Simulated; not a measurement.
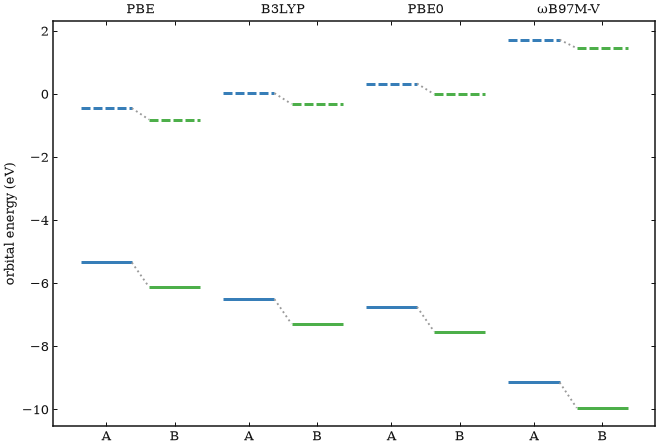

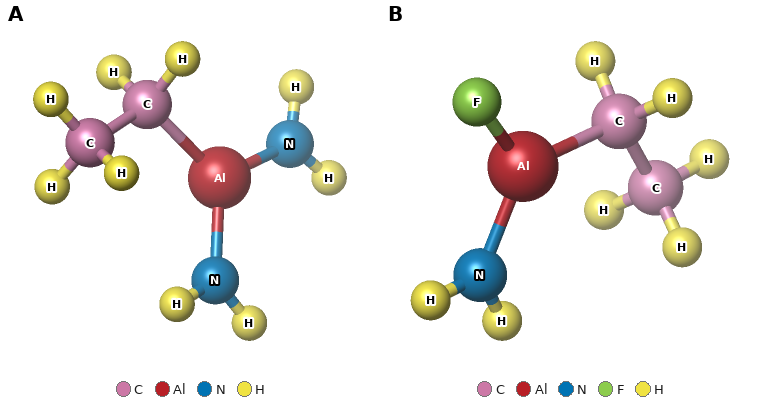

One change: A, C₂H₉AlN₂ (SMILES C[CH2][Al]([NH2])[NH2]), becomes B, C₂H₇AlFN (SMILES C[CH2][Al]([NH2])[F]). NH₂ on Al is replaced by F. HOMO (solid) and LUMO (dashed) computed in def2-TZVPP at PBE0-D4/def2-TZVP geometries, both minima by their frequencies, gas phase. Empty levels above zero depend strongly on the basis.

**What does the change do to HOMO and LUMO?**

PBE: the HOMO falls by 0.77 eV, the LUMO falls by 0.36 eV, and the separation goes from 4.89 to 5.30 eV. B3LYP: the HOMO falls by 0.78 eV, the LUMO falls by 0.34 eV, and the separation goes from 6.53 to 6.97 eV. PBE0: the HOMO falls by 0.78 eV, the LUMO falls by 0.34 eV, and the separation goes from 7.08 to 7.53 eV. ωB97M-V: the HOMO falls by 0.81 eV, the LUMO falls by 0.27 eV, and the separation goes from 10.86 to 11.40 eV.

**Do the functionals agree on the effect?**

They agree on the direction for both levels; the HOMO shift lies between −0.81 and −0.77 eV and the LUMO shift between −0.36 and −0.27 eV, while the separations themselves differ by up to 6.1 eV between functionals.

Caveats: one conformer of each flexible molecule.
